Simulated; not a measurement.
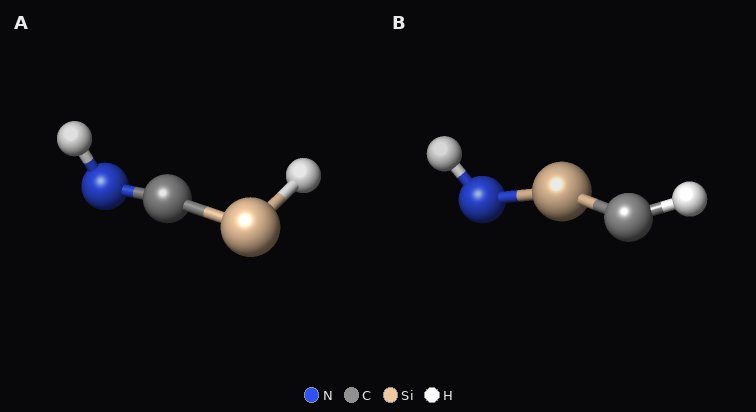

2 stationary structures of one formula. Charge −1, singlet. Geometries: PBE0-D4/def2-TZVPD. Electronic energies: PBE0-D4/def2-TZVPPD, without zero-point energy. No frequency run is at hand to confirm each as a minimum.

Which is lowest in energy, and by how much?

Answer. A is lowest (C1); B lies 113.3 kJ/mol above it.

Two timed runs behind this (PBE0-D4/def2-TZVPPD; inputs of 5 atoms) took 1.6 s of wall time each, on 2 threads of Arm Neoverse V2. The hosts were shared, so the times are rough. The program was a development build.
